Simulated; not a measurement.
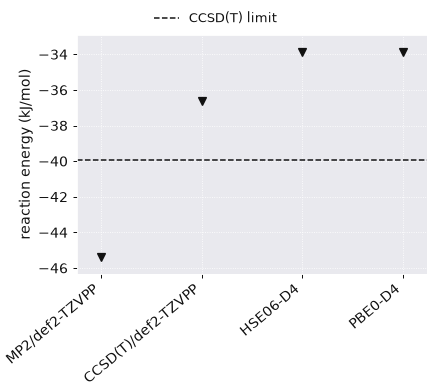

Electronic reaction energy of GeSi₂H₈O ([OH][GeH2][SiH2][SiH3]) + BH₃Se (B[SeH]) → BSi₂H₇Se (B[Se][SiH2][SiH3]) + GeH₄O ([OH][GeH3]) (SMILES in brackets) at several levels (functionals in def2-TZVPP unless a basis is named), isolated molecules at PBE0-D4 triple-zeta geometries, minima by their frequencies, no zero-point or thermal terms. The line is frozen-core CCSD(T) at the basis limit (MP2 extrapolated from triple and quadruple zeta, plus CCSD(T) less MP2 in a smaller set). The distance of MP2/def2-TZVPP and CCSD(T)/def2-TZVPP to the limit includes basis error.

**What range do the values span, the line included?**

From −45.4 kJ/mol (MP2/def2-TZVPP) to −33.8 kJ/mol (PBE0-D4).

**Which level comes closest to the line (CCSD(T) limit), and which misses most?**

Closest CCSD(T)/def2-TZVPP (−36.6 kJ/mol), against −40.0 kJ/mol; farthest PBE0-D4 (−33.8 kJ/mol).

Note: no scalar relativity up to krypton; outer-core shells are correlated without core-valence functions, which makes the correlated values less sure; one conformer of each flexible molecule.
